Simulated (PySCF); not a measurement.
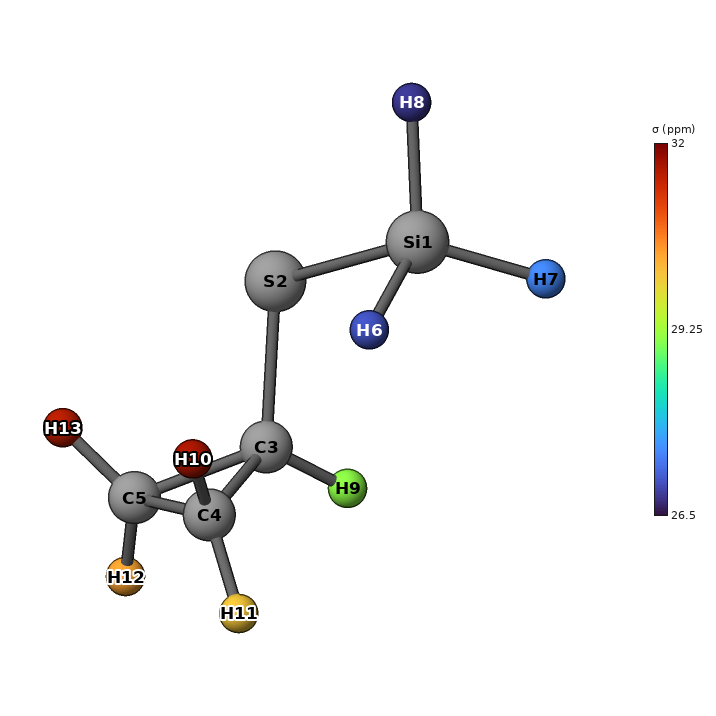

Atoms are coloured by their isotropic NMR shieldings (H only, the others grey). Geometry: a frame of a GFN2-xTB molecular-dynamics simulation, not a minimum. Method: GIAO PBE0/pcSseg-1 NMR shielding, non-relativistic, gas phase (PySCF 2.14.0).

Which H atom is the most shielded (lowest chemical shift)?

Answer. H10 (31.63 ppm).

Which H atom is the least shielded (highest chemical shift)?

Answer. H8 (26.81 ppm).

How wide is the range of H shifts?

Answer. 4.82 ppm.

Give the isotropic NMR shieldings of the H atoms atom by atom.

| atom | σ (ppm) |
| --- | --- |
| H6 | 27.03 |
| H7 | 27.45 |
| H8 | 26.81 |
| H9 | 29.12 |
| H10 | 31.63 |
| H11 | 30.04 |
| H12 | 30.33 |
| H13 | 31.51 |

The PBE0/pcSseg-1 NMR shielding run behind this (13 atoms in its input) took 10 s of wall time on one thread of Arm Neoverse V1, with a peak memory of 0.72 GiB. The host was shared, so the time is rough.
